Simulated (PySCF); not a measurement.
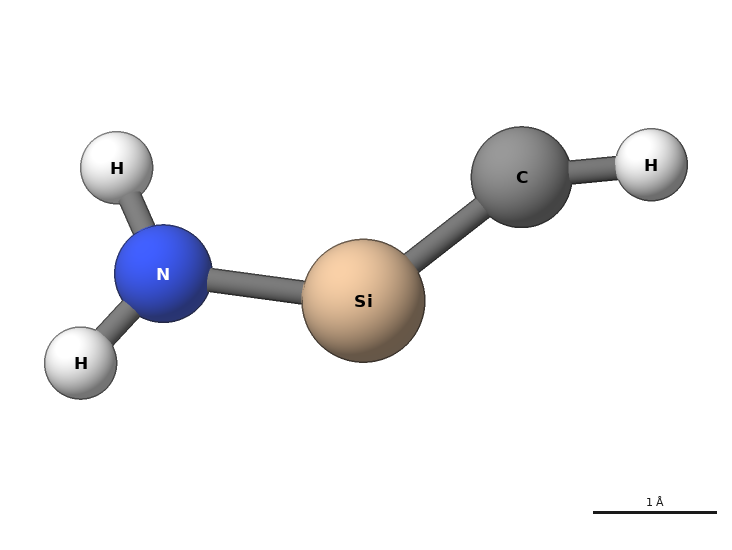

The picture shows a molecular structure as a ball-and-stick model. Every bond is drawn as one stick, whatever its order.

The geometry was computed by an optimisation with PBE0-D4/def2-TZVP. No frequency run is at hand to confirm it as a minimum.

What does the picture show?

The molecule is CH₃NSi. The point group is Cs. All atoms lie on one plane. Coordination: 1 C bent; 1 Si bent; 1 N trigonal planar.

The PBE0-D4/def2-TZVP run behind this (6 atoms in its input) took 55 s of wall time on 2 threads of virtual AMD Turin. The host was shared with other jobs, which can slow a run.
